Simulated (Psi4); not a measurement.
**CaH (SMILES [CaH]) at UBHLYP/def2-TZVPP**

What is the energy change on altering one bond length of CaH at UBHLYP/def2-TZVPP? 

The calculation is run with Psi4 1.11.

## 1. The structure to begin with

CaH: 2 atoms, total charge 0, spin state doublet. As SMILES, `[CaH]`. The shape is that of a PBE0-D4/def2-TZVP optimisation.

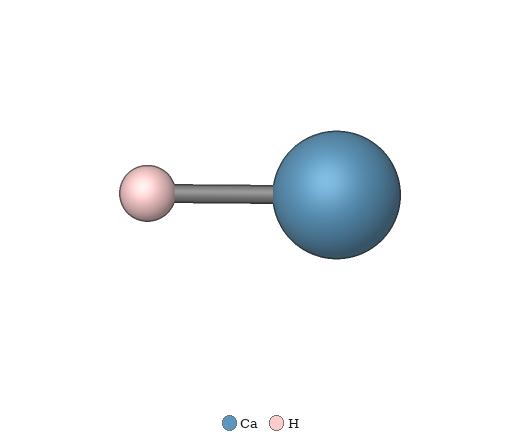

The structure, seen from a chosen angle (calcium blue, hydrogen pink).

## 2. Energy and gradient at UBHLYP/def2-TZVPP

Contents of calc.inp:

```
memory 2.2 GB

molecule {
  0 2
  Ca
  H 1 r2

  r2 = 1.9898
  units angstrom
  symmetry c1
}

set {
  basis                def2-TZVPP
  reference            uks
  puream               true
  e_convergence        1e-09
  d_convergence        1e-08
  scf_type             pk
  dft_radial_points    99
  dft_spherical_points 590
  maxiter              100
}

e_tot, wfn = gradient("bhhlyp", return_wfn=True)
oeprop(wfn, "LOWDIN_CHARGES", "DIPOLE", "MULLIKEN_CHARGES", title="BHHLYP")
```

Launch:

```
$ psi4 calc.inp calc.out -n 1
```

calc.out:

```text
[...]
  Running in c1 symmetry.
[...]
  Nuclear repulsion =    5.318898488993870
[...]
  Multiplicity = 2
[...]
  Nalpha       = 11
  Nbeta        = 10
[...]
    Number of basis functions: 50
[...]
   @UKS iter   1:  -678.10048689822167   -3.31143e-01   3.59451e-03 ADIIS/DIIS
[...]
   @UKS iter  12:  -678.13589478356687   -2.16005e-12   4.67603e-09 DIIS
[...]
   @S^2 Observed:                7.526931404E-01
[...]
  @UKS Final Energy:  -678.13589478356687
   => Energetics <=
    Nuclear Repulsion Energy =              5.3188984889938702
    One-Electron Energy =                -938.3449751990008281
    Two-Electron Energy =                 273.5374480917047322
    DFT Exchange-Correlation Energy =     -18.6472661652646394
    Empirical Dispersion Energy =           0.0000000000000000
    VV10 Nonlocal Energy =                  0.0000000000000000
    Total Energy =                       -678.1358947835668687
[...]
  -Total Gradient:
     Atom            X                  Y                   Z
    ------   -----------------  -----------------  -----------------
       1       -0.000000000000    -0.000000000000     0.001691421640
       2        0.000000000000     0.000000000000    -0.001691436937
[...]
 Multipole Moments:
 ------------------------------------------------------------------------------------
     Multipole            Electronic (a.u.)      Nuclear  (a.u.)        Total (a.u.)
 ------------------------------------------------------------------------------------
 L = 1.  Multiply by 2.5417464519 to convert [e a0] to [Debye]
 Dipole X            :         -0.0000000            0.0000000           -0.0000000
 Dipole Y            :         -0.0000000            0.0000000           -0.0000000
 Dipole Z            :         -2.8419117            1.8177606           -1.0241512
 Magnitude           :                                                    1.0241512
[...]
  Mulliken Charges: (a.u.)
   Center  Symbol    Alpha    Beta     Spin     Total
       1    CA    10.24967  9.36410  0.88557  0.38623
       2     H     0.75033  0.63590  0.11443 -0.38623
   Total alpha = 11.00000, Total beta = 10.00000, Total charge = -0.00000
  Lowdin Charges: (a.u.)
   Center  Symbol    Alpha    Beta     Spin     Total
       1    CA    10.31527  9.38506  0.93021  0.29968
       2     H     0.68473  0.61494  0.06979 -0.29968
  Total alpha = 11.00000, Total beta = 10.00000, Total charge = -0.00000
[...]
```

Run time: 14 s. Hardware: 1 thread of Intel Xeon at 2.50GHz (Skylake/Cascade Lake), shared host; peak memory 0.39 GiB.

## 3. The distorted shape: a single-point energy at UBHLYP/def2-TZVPP

Contents of calc.py:

```python
import psi4

psi4.set_memory('2200 MB')
psi4.set_num_threads(1)
psi4.core.set_output_file('cah.out', False)

geom = psi4.geometry("""
0 2
Ca
H 1 2.9847
symmetry c1
""")

psi4.set_options({
    'basis': 'def2-TZVPP',
    'reference': 'uks',
    'puream': True,
    'e_convergence': 1e-09,
    'd_convergence': 1e-08,
    'scf_type': 'pk',
    'dft_radial_points': 99,
    'dft_spherical_points': 590,
    'maxiter': 100,
})

e_tot, wfn = psi4.energy('BHHLYP', return_wfn=True)
psi4.oeprop(wfn, 'WIBERG_LOWDIN_INDICES', 'DIPOLE', 'LOWDIN_CHARGES', title='BHHLYP')
print(f'total energy {e_tot:.8f} hartree = {e_tot * 27.211386:.5f} eV')
```

Launch:

```
$ python calc.py
```

cah.out:

```text
[...]
  Running in c1 symmetry.
[...]
  Nuclear repulsion =    3.545932325995912
[...]
  Multiplicity = 2
[...]
  Nalpha       = 11
  Nbeta        = 10
[...]
    Number of basis functions: 50
[...]
   @UKS iter   1:  -678.03680851746662   -3.25489e-01   3.26766e-03 DIIS/ADIIS
[...]
   @UKS iter  14:  -678.09401813894340   -2.72848e-12   3.42829e-09 DIIS
[...]
   @S^2 Observed:                8.077095316E-01
[...]
    Orbital Energies [Eh]
    ---------------------
    Alpha Occupied:
       1A   -146.951751     2A    -16.006331     3A    -13.014844
       4A    -13.014844     5A    -13.014470     6A     -2.019702
       7A     -1.226550     8A     -1.226550     9A     -1.223228
      10A     -0.281845    11A     -0.189485
    Alpha Virtual:
      12A     -0.028349    13A     -0.028349    14A     -0.008726
      15A      0.009459    16A      0.009459    17A      0.018423
      18A      0.018423    19A      0.055918    20A      0.071790
      21A      0.110884    22A      0.110884    23A      0.116434
      24A      0.209216    25A      0.209216    26A      0.213020
[...]
  @UKS Final Energy:  -678.09401813894340
   => Energetics <=
    Nuclear Repulsion Energy =              3.5459323259959121
    One-Electron Energy =                -933.9662160957809647
    Two-Electron Energy =                 270.9236549333864446
    DFT Exchange-Correlation Energy =     -18.5973893025447872
    Empirical Dispersion Energy =           0.0000000000000000
    VV10 Nonlocal Energy =                  0.0000000000000000
    Total Energy =                       -678.0940181389435111
[...]
 Multipole Moments:
 ------------------------------------------------------------------------------------
     Multipole            Electronic (a.u.)      Nuclear  (a.u.)        Total (a.u.)
 ------------------------------------------------------------------------------------
 L = 1.  Multiply by 2.5417464519 to convert [e a0] to [Debye]
 Dipole X            :          0.0000000            0.0000000            0.0000000
 Dipole Y            :         -0.0000000            0.0000000           -0.0000000
 Dipole Z            :         -4.4513280            2.7266408           -1.7246872
 Magnitude           :                                                    1.7246872
[...]
```

On the terminal:

```text
total energy -678.09401814 hartree = -18451.87807 eV
```

It took 12 s on 1 thread of Intel Xeon at 2.50GHz (Skylake/Cascade Lake), shared host; peak memory 0.38 GiB.

## 4. Results

Level: UBHLYP/def2-TZVPP.

```
                                                          quantity          value
                                         first shape: total energy  -678.13589 Eh
                                        first shape: dipole moment         2.60 D
                   first shape: HOMO energy (highest over α and β)       -4.54 eV
                    first shape: LUMO energy (lowest over α and β)       -1.51 eV
                                                 first shape: ⟨S²⟩          0.753
                             first shape: largest force on an atom     0.087 eV/Å
                                     distorted shape: total energy  -678.09402 Eh
                                    distorted shape: dipole moment         4.38 D
               distorted shape: HOMO energy (highest over α and β)       -5.16 eV
                distorted shape: LUMO energy (lowest over α and β)       -1.99 eV
                                             distorted shape: ⟨S²⟩          0.808
energy change with the Ca1–H2 bond stretched from 1.990 to 2.985 Å       1.140 eV
```

**Reading.** With the Ca1–H2 bond stretched from 1.990 to 2.985 Å the energy rises by 1.14 eV (26 kcal/mol). The first shape isn't relaxed at this level, so the change isn't measured from a minimum.
